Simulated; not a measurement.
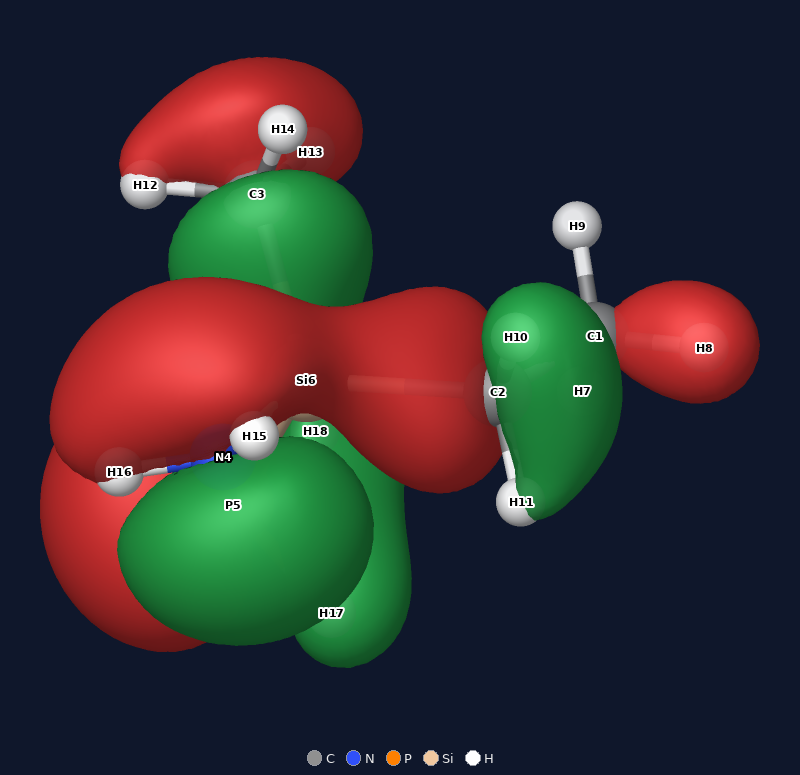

Figure. C3H12NPSi. The HOMO−1 at ±0.06 Å⁻³ᐟ² (green and red are the two phases), seen at a tilt.

Geometry: B3LYP/def2-SVP.

All numbers below come from isolated molecule in a Gaussian basis; Kohn-Sham density functional theory, functional PBE0.

The calculation's input:

```
crystal:
  periodic: [false, false, false]
  atoms:
    - {symbol: C, position_ang: [-1.686897, -0.104883, 0.249187]}
    - {symbol: C, position_ang: [-1.447931, 0.827741, -0.945978]}
    - {symbol: C, position_ang: [1.618297, 1.055167, -0.502990]}
    - {symbol: "N", position_ang: [0.211196, 1.825768, -3.119611]}
    - {symbol: P, position_ang: [0.737387, -1.307494, -2.733079]}
    - {symbol: Si, position_ang: [0.254084, 0.716305, -1.775092]}
    - {symbol: H, position_ang: [-1.583864, -1.164098, -0.038558]}
    - {symbol: H, position_ang: [-2.698004, 0.022501, 0.669861]}
    - {symbol: H, position_ang: [-0.969826, 0.082146, 1.065583]}
    - {symbol: H, position_ang: [-1.585008, 1.881102, -0.632325]}
    - {symbol: H, position_ang: [-2.205211, 0.651314, -1.730098]}
    - {symbol: H, position_ang: [2.614943, 1.033172, -0.973964]}
    - {symbol: H, position_ang: [1.617151, 0.312727, 0.312470]}
    - {symbol: H, position_ang: [1.485062, 2.052893, -0.050024]}
    - {symbol: H, position_ang: [-0.193107, 2.750403, -2.998535]}
    - {symbol: H, position_ang: [0.984844, 1.860290, -3.777263]}
    - {symbol: H, position_ang: [-0.611277, -1.600569, -3.104415]}
    - {symbol: H, position_ang: [0.671966, -2.047741, -1.511216]}
basis:
  gaussian:
    orbitals: def2-SVPD
total_charge: 0
magnetization:
  spin_polarized: false
  initial_magnetization: 0
hamiltonian:
  xc: pbe0
output: {forces: true, orbitals: {seedname: orbitals}}
```

Launched as:

```sh
dft run input.yaml --threads 2 --pin off --max-ram 5220MiB --events-out events.jsonl --progress --plain --runs-dir runs
```

Where does this orbital lie, and at what energy?

Answer. It lies mainly on N4 (about 40 %), P5 (about 15 %), Si6 (about 10 %), C2 (about 10 %) and C3 (about 10 %). Its energy is −7.27 eV.

Run time: the run behind this (18 atoms in its input) took 13 s (wall time) on 2 threads of Intel Xeon at 2.7 GHz. The host was shared, and the program was a development build.
